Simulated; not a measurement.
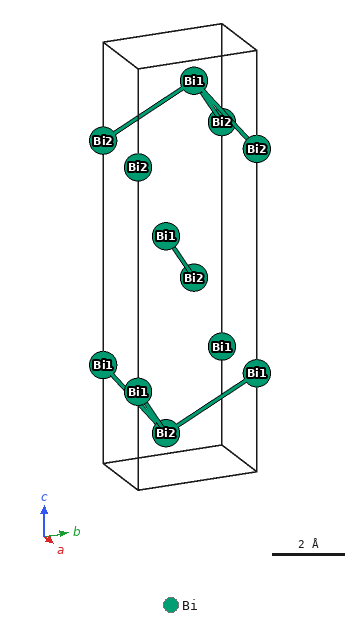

The structure (ball-and-stick view of the cell 3 times as large as that of the calculation, set on its symmetry axes, seen slightly off an axis; atoms are numbered from 1 in the order of the input). An atom can appear more than once, as a periodic image. Near neighbours in the periodic cell (some may lie outside the picture): Bi has 3 Bi at 3.07 Å.

# Single-point calculation, with input and output: Bi

Bi (R-3m, 2 atoms in the cell), computed with DFT, LDA, dispersion d4, plane waves, PAW, no spin polarisation.

The structure was built on a prototype by a generator; it need not be a known phase. Figures and captions count atoms from 1; the log counts them from 0 in places.

### The input
```yaml
crystal:
  lattice:
    - [2.26047327016, 1.305084851023, 3.9982810748]
    - [-2.26047327016, 1.305084851023, 3.9982810748]
    - [0.0, -2.610169702046, 3.9982810748]
  atoms:
    - { symbol: Bi, position: [0.2336737674, 0.2336737674, 0.2336737674] }
    - { symbol: Bi, position: [0.7663262326, 0.7663262326, 0.7663262326] }
basis:
  ecutwfc: 500
  ecutrho_ratio: 4
kpoints:
  mp_grid: { grid: [10, 10, 10] }
hamiltonian:
  xc: lda
  dispersion: d4
scf:
  occupations: { method: gaussian, width: 0.05 }
output:
  forces: true
  stress: true
```

Hardware: 4 threads of Arm Neoverse V2, 24 GiB of memory available, shared host.

Launched with:
```bash
dft run input.yaml --threads 4 --pin off --max-ram 9216MiB --backend cpu --events-out ev --progress --plain --runs-dir out
```

### Log
```
Warning: the engine holds no damping parameters fitted to this dispersion correction and functional, so the run takes those fitted to pbe (hamiltonian.dispersion, under Limitations)
Engine: dft, aarch64-unknown-linux-gnu
Pseudopotentials: kind: paw
Pseudopotential: Bi, paw, valence charge 15, recommended cutoff 420 eV (normal), Bi.paw
Functional definition: SPW92
  exchange = slater_x
  correlation = pw_c
Crystal: 2 atoms, lattice volume = 70.772 Å³
Basis set: ecut = 500 eV, 1797 PW (Γ)
Bands: 19, of which v1, the nominal top of the filled ones, is band 15 counted from 1 (14 counted from 0)
Symmetry: 12 space group operations
Space group: R-3m (ITA 166), of the structure as read, at distance tolerance 4.1e-5 Å
k-points: 116 of 1000
Non-local potential: Bi, projectors of the file, l = 0: 2, l = 1: 2, l = 2: 2, l = 3: 2
PAW form: soft (Blöchl's): semilocal exchange-correlation on the pseudo side does not see the compensation charge
PAW frozen core: Bi, regenerated for the run's functional, and the local potential with it (the file was generated under x = pbe(κ = 0.804, μ = 0.2195149727645171), c = pbe(β = 0.06672455060314922))
PAW one-centre angular grid: Bi, 590 points (default); XC on 64 Gauss nodes
Initial density: superposition of atomic densities (neutral atoms: chi_scale 0, normalization atom), corrected by the library's trained network
Initial wavefunctions: pseudopotential atomic-orbital guess
Functional: x = slater, c = lda
SCF iter   1: F=—  HF=-24172.688713 eV  |F-HF|=—  |Δ(HF+E_count)|=         —  Δρ=3.22e-3  dr2=3.64e-3  ethr=1.77e-3  ⟨swp⟩=6.2  Hψ=11314  notcnv=0
preconditioner: auto → none  [insulator: Δε(μ)=0.077 eV  Ē_g=20.220 eV  σ=0.050 eV  W_gap=0.53  n_scr=14 (ndim 8)  ℏωp=24.2 eV  f_vac=0.004  D(μ)=0.21/eV (n_scr^D=0)  ε∞_Penn≈2.4]
SCF iter   2: F=—  HF=-24172.687393 eV  |F-HF|=—  |Δ(HF+E_count)|=   1.32e-3  Δρ=1.19e-3  dr2=4.47e-4  ethr=1.21e-5  ⟨swp⟩=2.4  Hψ=4820  notcnv=0
SCF iter   3: F=—  HF=-24172.687402 eV  |F-HF|=—  |Δ(HF+E_count)|=   9.79e-6  Δρ=2.81e-4  dr2=5.39e-5  ethr=1.49e-6  ⟨swp⟩=3.0  Hψ=4049  notcnv=0
SCF iter   4: F=—  HF=-24172.687390 eV  |F-HF|=—  |Δ(HF+E_count)|=   1.27e-5  Δρ=7.47e-5  dr2=2.07e-6  ethr=1.80e-7  ⟨swp⟩=2.0  Hψ=3945  notcnv=0
iter 5 did not close the SCF: its close was put off for the readings that it lacked (scf_convergence_deferred on its scf_iter line)
SCF iter   5: F=-24172.687390 eV  HF=-24172.687390 eV  |F-HF|=4.29e-9  |Δ(HF+E_count)|=   6.16e-7  Δρ=1.05e-5  dr2=4.73e-8  ethr=6.88e-9  ⟨swp⟩=2.3  Hψ=3973  notcnv=0
SCF iter   6: F=-24172.687390 eV  HF=-24172.687390 eV  |F-HF|=9.28e-10  |Δ(HF+E_count)|=   9.98e-9  Δρ=1.47e-6  dr2=1.10e-9  ethr=1.58e-10  ⟨swp⟩=3.0  Hψ=7732  notcnv=0
SCF 1 converged in 6 iterations: F = -24172.687390 eV  dr2 = 1.10e-9
  greatest PAW one-centre occupation: 0.988 electrons in one spin orbital (limit 2), on the Bi atom at site 1 (counted from 0), in its partial waves of l = 2
SCF converged after 6 iterations
Free energy (F): -24172.687390 eV
Harris-Foulkes:  -24172.687390 eV  (|F-HF|=9.28e-10)
Internal energy: -24172.687136 eV  (E = F + TS)
E sigma→0 (E₀):  -24172.687263 eV
Entropy (-TS):   -0.000254 eV (-0.127 meV/atom)
Fermi energy:    9.271404 eV
--- Per-component energies (eV) ---
  E_band       = -228.231698
  E_kinetic    = 606.865909
  E_local      = -3134.630532  (includes V_loc(G=0)·N_el)
  E_nonlocal   = 1126.429783
  E_hartree    = 1020.231332
  E_xc         = -300.840177
  E_vxc        = -289.116841  (∫ρ·V_xc dr)
  E_paw        = -20705.793882  (= ΣΔE_a)
  E_vpaw       = -578.240442  (= ΣTr[D̂ρ^β])
  E_aug_tail   = -0.000634  (compensation charges beyond the density's cutoff)
  E_ewald      = -2783.958030
  E_disp       = -0.981136  (pairwise vdW)
  E_core_change = -0.009770  (= ΣΔE_core)
  E_smearing   = -0.000254  (= −TS)
  E_closure    = 0.000000  (closes the sum)
  Σ components = -24172.687390   (vs F -24172.687390, Δ=0.00e0)
--- Forces (eV/Å), atoms counted from 1 ---
  atom   1  Bi     0.00000000     0.00000000     0.01737106
  atom   2  Bi    -0.00000000    -0.00000000    -0.01737106
  max |Σ_I F_I| component: 1.04e-17 eV/Å
--- Stress (GPa, compression-positive) ---
       -3.763329       0.000000      -0.000000
        0.000000      -3.763329      -0.000000
       -0.000000      -0.000000      -4.182808
  P = ⅓ Tr σ = -3.9032 GPa (-39.032 kbar)
```

### Key numbers

| quantity | value |
| --- | --- |
| outcome | converged |
| space group (tolerance 0.01 Å) | R-3m (166) |
| electrons treated | 30 |
| free energy | −24172.6874 eV |
| Fermi energy | 9.271 eV |
| pressure | −3.90 GPa |
| largest force (length of the vector) | 0.017 eV/Å |
| wall time | 2.4 s (CPU time 8.7 s) |
| peak memory | 0.45 GiB |

### Notes

Settings chosen away from the usual ones: hamiltonian.xc = "lda", hamiltonian.dispersion = "d4". Notes on the run: the dispersion correction has no parameters fitted for this combination and takes those fitted for PBE. Spin–orbit coupling is left out, which matters for Bi.
